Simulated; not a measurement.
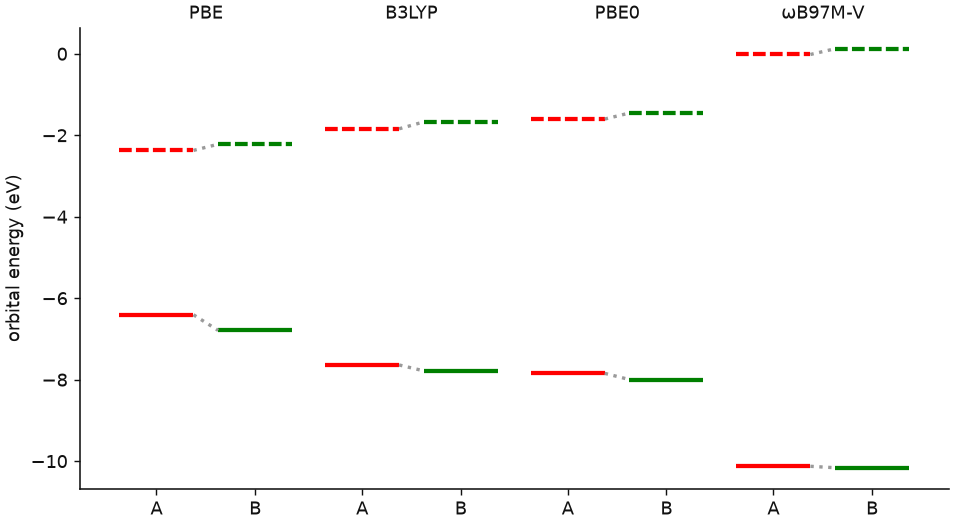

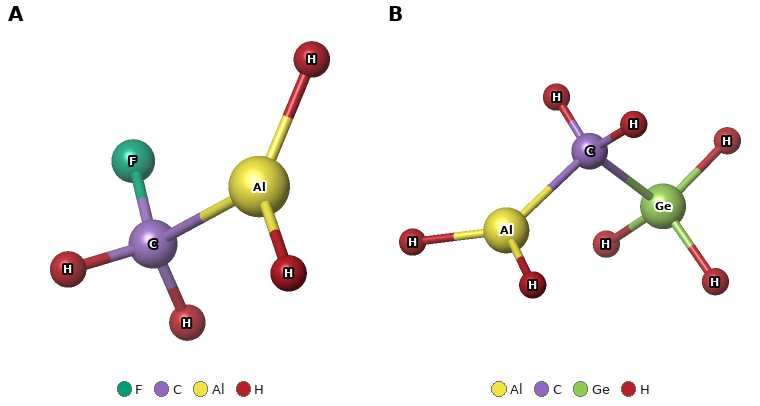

One change: A, CH₄AlF (SMILES F[CH2][AlH2]), becomes B, CH₇AlGe (SMILES [AlH2][CH2][GeH3]). F on C is replaced by GeH₃. HOMO (solid) and LUMO (dashed) computed in def2-TZVPP at PBE0-D4/def2-TZVP geometries, both minima by their frequencies, gas phase. Empty levels above zero depend strongly on the basis.

> What does the change do to HOMO and LUMO?

PBE: the HOMO falls by 0.38 eV, the LUMO rises by 0.15 eV, and the separation goes from 4.03 to 4.57 eV. B3LYP: the HOMO falls by 0.14 eV, the LUMO rises by 0.17 eV, and the separation goes from 5.80 to 6.11 eV. PBE0: the HOMO falls by 0.15 eV, the LUMO rises by 0.15 eV, and the separation goes from 6.24 to 6.54 eV. ωB97M-V: the HOMO falls by 0.04 eV, the LUMO rises by 0.14 eV, and the separation goes from 10.11 to 10.28 eV.

> Do the functionals agree on the effect?

They agree on the direction for both levels; the HOMO shift lies between −0.38 and −0.04 eV and the LUMO shift between 0.14 and 0.17 eV, while the separations themselves differ by up to 6.1 eV between functionals.
